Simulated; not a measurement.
**Molecular dynamics, with input and output: Si4H9F (part 3 of 3)**

The same run, continued: Si4H9F; RKS PBE/STO-3G. It belongs to a series of runs on one base structure; here: dynamics from the start.

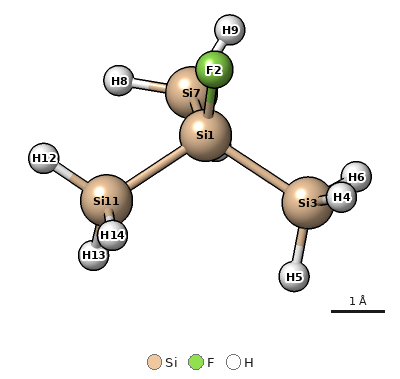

The geometry at step 107 of the log (ball-and-stick view, seen at a tilt; atoms are numbered from 1 in the order of the input).

### Trajectory as extended XYZ, continued
```
14
Properties=species:S:1:pos:R:3:forces:R:3 step=54 time_fs=54.0 energy=-33949.60985 temperature=36.8
Si    0.0228   -0.0700    0.0099    0.2627  -0.4934   0.6589
F     0.0764   -0.3198    1.6812   -0.0352   0.1219  -0.3257
Si    2.1686    0.0899   -0.7386    0.0960   0.6860  -0.0354
H     3.0318   -0.8628   -0.0871    0.2448  -0.1478   0.3046
H     2.3144   -0.1796   -2.1487   -0.1605  -0.0733  -0.3620
H     2.7048    1.4526   -0.5462   -0.1273  -0.4856   0.0769
Si   -1.1043    1.7876   -0.5241    0.5721   0.3547  -0.5995
H    -2.5084    1.6065   -0.4659   -1.0256  -0.1763   0.0577
H    -0.8042    2.9552    0.2613    0.2005   0.3285   0.2241
H    -0.7726    2.0677   -1.9178   -0.0621   0.1322   0.0883
Si   -1.1074   -1.8082   -0.9160    0.3404  -0.2243   0.3284
H    -2.4052   -1.9732   -0.2816   -0.0818  -0.0284  -0.0848
H    -1.2669   -1.6429   -2.3353   -0.2092   0.1604  -0.4309
H    -0.3622   -3.0435   -0.7593   -0.0148  -0.1546   0.0994
14
Properties=species:S:1:pos:R:3:forces:R:3 step=64 time_fs=64.0 energy=-33949.64933 temperature=64.2
Si    0.0315   -0.0808    0.0249    0.0675  -0.1783  -0.7524
F     0.0801   -0.3151    1.6612   -0.0287   0.0228   0.7810
Si    2.1603    0.0944   -0.7376    0.4657   0.4289   0.1897
H     3.0505   -0.7696    0.0106    0.0818  -0.2308   0.0349
H     2.2917   -0.2453   -2.1403   -0.0378  -0.0492  -0.1746
H     2.7215    1.4416   -0.5568   -0.2582  -0.2389  -0.1058
Si   -1.1027    1.7847   -0.5357    0.1028   0.6173  -0.1034
H    -2.5260    1.5481   -0.4495   -0.2882   0.0483  -0.0124
H    -0.7756    2.8841    0.3660   -0.0710   0.0008  -0.0687
H    -0.8060    2.2424   -1.9012   -0.0378  -0.1871   0.3004
Si   -1.1062   -1.8076   -0.9153   -0.1264  -0.2009   0.2216
H    -2.4277   -1.9246   -0.3023    0.1186  -0.0178  -0.0425
H    -1.3291   -1.5601   -2.3281    0.0655  -0.0657  -0.1411
H    -0.4300   -3.0890   -0.7393   -0.0538   0.0508  -0.1268
14
Properties=species:S:1:pos:R:3:forces:R:3 step=75 time_fs=75.0 energy=-33949.63587 temperature=59.2
Si    0.0438   -0.0998    0.0184   -0.1641   0.2175  -0.2196
F     0.0823   -0.3074    1.6761   -0.0674   0.0882   0.2009
Si    2.1671    0.0977   -0.7347    0.0777  -0.2249  -0.0075
H     3.0526   -0.7504    0.0580    0.0520   0.0718  -0.1625
H     2.2206   -0.3215   -2.1317    0.1512   0.0661   0.0793
H     2.6310    1.4730   -0.6279    0.0739  -0.0144  -0.0628
Si   -1.1101    1.7981   -0.5424   -0.3954   0.3285   0.4923
H    -2.5672    1.5641   -0.4616    0.4784   0.1245  -0.0877
H    -0.7927    2.8457    0.4441   -0.1301  -0.1931  -0.3210
H    -0.8172    2.3544   -1.8698    0.0174  -0.2480   0.2328
Si   -1.1074   -1.8125   -0.9144   -0.4017  -0.3678  -0.3491
H    -2.4425   -1.8962   -0.3212    0.1630   0.0007  -0.0193
H    -1.3276   -1.5346   -2.3376    0.1076  -0.0657   0.2078
H    -0.5188   -3.1491   -0.8133    0.0376   0.2167   0.0163
14
Properties=species:S:1:pos:R:3:forces:R:3 step=86 time_fs=86.0 energy=-33949.60376 temperature=43.6
Si    0.0489   -0.1113    0.0044   -0.4416   0.3077   1.0150
F     0.0807   -0.2943    1.7021   -0.0518   0.1098  -0.8575
Si    2.1783    0.0964   -0.7326    0.3645  -0.8065  -0.6121
H     3.1517   -0.7184    0.0106   -0.2522   0.3099  -0.0367
H     2.2783   -0.3614   -2.1260   -0.0858   0.0923   0.2816
H     2.5931    1.4746   -0.7512    0.2107   0.3831   0.1583
Si   -1.1202    1.8141   -0.5315   -0.6288  -0.0082   0.4850
H    -2.6049    1.6245   -0.5414    0.9087   0.0199  -0.0115
H    -0.8562    2.8852    0.4489   -0.0239  -0.2931  -0.3408
H    -0.7467    2.3136   -1.8498    0.0222  -0.0186   0.0396
Si   -1.1185   -1.8266   -0.9212    0.0808  -0.0989  -0.5813
H    -2.4418   -1.8872   -0.3087    0.0411  -0.0763  -0.1229
H    -1.2639   -1.5369   -2.3598   -0.1166  -0.0709   0.4241
H    -0.5068   -3.1529   -0.8549   -0.0272   0.1498   0.1590
14
Properties=species:S:1:pos:R:3:forces:R:3 step=96 time_fs=96.0 energy=-33949.63208 temperature=66.1
Si    0.0389   -0.1105    0.0206   -0.2848   0.3893   0.0459
F     0.0765   -0.2768    1.6895   -0.0135  -0.0842  -0.0576
Si    2.1961    0.0910   -0.7450    0.1017  -0.5676  -0.1052
H     3.2166   -0.5941    0.0610   -0.3693  -0.0584  -0.1496
H     2.3036   -0.3967   -2.1258    0.0011   0.0573   0.2746
H     2.6266    1.4621   -0.7512    0.0159   0.5268  -0.0652
Si   -1.1245    1.8222   -0.5130   -0.1694  -0.6081   0.2390
H    -2.5800    1.6073   -0.6312    0.4545   0.0758   0.1194
H    -0.8817    2.9304    0.3964   -0.0424  -0.0059   0.1044
H    -0.6580    2.2461   -1.8044    0.0826   0.2107  -0.4764
Si   -1.1260   -1.8419   -0.9348    0.2157   0.4188  -0.0826
H    -2.4535   -1.9459   -0.3625   -0.1285  -0.0436   0.1174
H    -1.3175   -1.5472   -2.3568    0.1190  -0.1877   0.1581
H    -0.4617   -3.1216   -0.7646    0.0172  -0.1232  -0.1223
14
Properties=species:S:1:pos:R:3:forces:R:3 step=107 time_fs=107.0 energy=-33949.61288 temperature=58.0
Si    0.0181   -0.0950    0.0372    0.3306   0.0757  -1.2881
F     0.0707   -0.2620    1.6754    0.0031  -0.2304   0.8705
Si    2.2138    0.0880   -0.7598   -0.9437  -0.2066   0.3691
H     3.1371   -0.6094    0.1268    0.0428   0.0331  -0.0797
H     2.3510   -0.4621   -2.1022    0.0340   0.0233   0.0276
H     2.5793    1.4923   -0.7958    0.1569   0.0759  -0.0488
Si   -1.1145    1.8188   -0.4966    0.1332  -0.4556  -0.0739
H    -2.5323    1.5907   -0.6475   -0.3134  -0.0506   0.0252
H    -0.9436    2.9294    0.4017    0.1055   0.2721   0.3500
H    -0.6296    2.2380   -1.7830    0.1102   0.2331  -0.4460
Si   -1.1285   -1.8508   -0.9441    0.3806   0.2086   0.2555
H    -2.4494   -2.0371   -0.3820   -0.2043   0.0594   0.1185
H    -1.3008   -1.6774   -2.3748    0.0329   0.1448  -0.1112
H    -0.4328   -3.1084   -0.7672    0.1316  -0.1830   0.0312
14
Properties=species:S:1:pos:R:3:forces:R:3 step=118 time_fs=118.0 energy=-33949.61308 temperature=62.8
Si    0.0094   -0.0776    0.0128    0.5335  -0.5815   0.2420
F     0.0645   -0.2587    1.6993   -0.0346  -0.0118  -0.6244
Si    2.1992    0.0822   -0.7622   -0.5777   0.3516   0.1826
H     3.0910   -0.6136    0.1381    0.2175  -0.0113   0.2193
H     2.4137   -0.5168   -2.0608   -0.1274  -0.1218  -0.2638
H     2.6284    1.4841   -0.8819   -0.0698  -0.3318   0.1331
Si   -1.1022    1.8150   -0.4896    0.3930   0.1866  -0.3412
H    -2.4989    1.5743   -0.6052   -0.8917  -0.1651  -0.0851
H    -0.9532    2.8612    0.4840    0.1646   0.3371   0.3314
H    -0.6595    2.3290   -1.7748    0.0434   0.0610  -0.0476
Si   -1.1195   -1.8581   -0.9443    0.5546   0.2161   0.5035
H    -2.4405   -2.0497   -0.3732   -0.1171   0.0342  -0.0043
H    -1.2404   -1.6940   -2.3709   -0.1415   0.1828  -0.3583
H    -0.3857   -3.0968   -0.7711    0.0530  -0.1462   0.1128
14
Properties=species:S:1:pos:R:3:forces:R:3 step=129 time_fs=129.0 energy=-33949.60585 temperature=63.1
Si    0.0201   -0.0807   -0.0066   -0.0489  -0.3025   0.8044
F     0.0563   -0.2569    1.6932   -0.0171   0.0717  -0.8822
Si    2.1659    0.0696   -0.7576    0.2651   0.8623   0.1430
H     3.0819   -0.5328    0.1763    0.2006  -0.3779   0.2274
H     2.3304   -0.5821   -2.0328    0.0556  -0.1756  -0.3346
H     2.6874    1.4504   -0.8908   -0.4457  -0.4672  -0.0514
Si   -1.1029    1.8256   -0.4884    0.7912   0.4059  -0.2982
H    -2.5012    1.5638   -0.5684   -0.8251  -0.0231  -0.0563
H    -0.8700    2.7814    0.5783   -0.0807   0.1637   0.0503
H    -0.6815    2.4638   -1.7500   -0.1137  -0.2635   0.3636
Si   -1.0918   -1.8598   -0.9365    0.0946   0.2721   0.5851
H    -2.4403   -2.0087   -0.3955    0.1404  -0.0097   0.0381
H    -1.2552   -1.5957   -2.3443    0.0650  -0.1293  -0.4109
H    -0.3662   -3.1038   -0.7118   -0.0814  -0.0268  -0.1783
14
Properties=species:S:1:pos:R:3:forces:R:3 step=139 time_fs=139.0 energy=-33949.62295 temperature=77.8
Si    0.0295   -0.0941   -0.0009   -0.4659   0.4304  -0.4705
F     0.0476   -0.2525    1.6476    0.0031  -0.0974   0.7219
Si    2.1446    0.0561   -0.7499    0.2679   0.2741  -0.2422
H     3.0447   -0.5924    0.1871    0.1849   0.0670   0.0203
H     2.2486   -0.6464   -2.0167    0.1171   0.0125  -0.1122
H     2.5476    1.4555   -0.9626    0.0218  -0.3982   0.0927
Si   -1.1075    1.8422   -0.4836    0.0447   0.5014   0.0431
H    -2.5598    1.6436   -0.5499    0.2520   0.0222  -0.0369
H    -0.8609    2.7799    0.6311   -0.1130  -0.2094  -0.4193
H    -0.6863    2.5264   -1.7344   -0.1506  -0.4054   0.5536
Si   -1.0600   -1.8510   -0.9236   -0.3451  -0.5283  -0.2063
H    -2.4112   -1.9826   -0.3626    0.2673   0.0137  -0.1295
H    -1.2047   -1.6380   -2.3619   -0.0277   0.0258   0.1098
H    -0.3992   -3.1537   -0.7764   -0.0566   0.2915   0.0755
14
Properties=species:S:1:pos:R:3:forces:R:3 step=150 time_fs=150.0 energy=-33949.60554 temperature=69.3
Si    0.0224   -0.0931   -0.0093   -0.4707   0.6636  -0.2399
F     0.0380   -0.2529    1.6340    0.0139  -0.1507   0.9450
Si    2.1321    0.0361   -0.7498    0.7026  -0.2010  -0.5038
H     3.1055   -0.5696    0.1628   -0.1567   0.1644  -0.0863
H     2.2570   -0.6685   -2.0275    0.0015   0.0875   0.1644
H     2.5003    1.4173   -1.0040    0.1638   0.0829   0.0598
Si   -1.1129    1.8598   -0.4687   -0.4333   0.3545   0.0486
H    -2.5897    1.7171   -0.5765    0.7155  -0.0657   0.0309
H    -0.8839    2.8470    0.6074   -0.0191  -0.3397  -0.3576
H    -0.6509    2.4805   -1.7181   -0.0823  -0.1600   0.2385
Si   -1.0318   -1.8513   -0.9184   -0.5448  -0.6414  -0.5816
H    -2.3732   -1.9703   -0.3455    0.1286  -0.0376  -0.1292
H    -1.1790   -1.6580   -2.3683   -0.0182  -0.0019   0.3245
H    -0.3733   -3.1493   -0.7520   -0.0007   0.2451   0.0866
```

The run was set up as follows.

### The input
```yaml
crystal:
  periodic: [false, false, false]
  atoms:
    - { symbol: Si, position_ang: [0.009827, -0.07323, 0.019611] }
    - { symbol: F, position_ang: [0.031805, -0.262224, 1.685612] }
    - { symbol: Si, position_ang: [2.153591, 0.054111, -0.754362] }
    - { symbol: H, position_ang: [2.931737, -1.125139, -0.401938] }
    - { symbol: H, position_ang: [2.160466, 0.160534, -2.206832] }
    - { symbol: H, position_ang: [2.858029, 1.215907, -0.230618] }
    - { symbol: Si, position_ang: [-1.111192, 1.844139, -0.507544] }
    - { symbol: H, position_ang: [-2.506319, 1.795497, -0.093274] }
    - { symbol: H, position_ang: [-0.511002, 3.016613, 0.113312] }
    - { symbol: H, position_ang: [-1.093213, 2.058365, -1.947967] }
    - { symbol: Si, position_ang: [-1.043837, -1.861852, -0.930336] }
    - { symbol: H, position_ang: [-2.36733, -2.080591, -0.361536] }
    - { symbol: H, position_ang: [-1.216193, -1.646123, -2.361235] }
    - { symbol: H, position_ang: [-0.286969, -3.095908, -0.765395] }
basis:
  gaussian: { orbitals: STO-3G }
hamiltonian:
  xc: pbe
md:
  timestep: 1.0
  n_steps: 150
  ensemble: nvt_nose_hoover
  temperature: 100.0
  initial_velocities: maxwell_boltzmann
  seed: 583038
  nose_hoover: { tau: 100.0, chain_length: 3 }
```

Launched with:
```bash
dft run input.yaml --threads 1 --pin off --max-ram 2048MiB --backend cpu --events-out ev --progress --plain --runs-dir out
```

### Results in brief

- outcome: finished
- mean temperature over the second half: 61 K
- trajectory: 150 steps, 150 fs
- ensemble: nvt_nose_hoover
- temperature in the input: 100.0 K
- time step: 1.0 fs
- potential energy (last step): −33949.6056 eV
- mean-field energy (last step): −33949.6056 eV
- largest force (length of the vector) (last step): 1.023 eV/Å
- hardware: 1 thread of Intel Xeon (Sapphire Rapids), 32 GiB of memory available, shared host
- wall time: 5.8 min
- peak memory: 0.12 GiB

### Remarks

So short a trajectory is not equilibrated. The mean temperature stays far from the 100 K of the thermostat over the second half: the run isn't equilibrated.
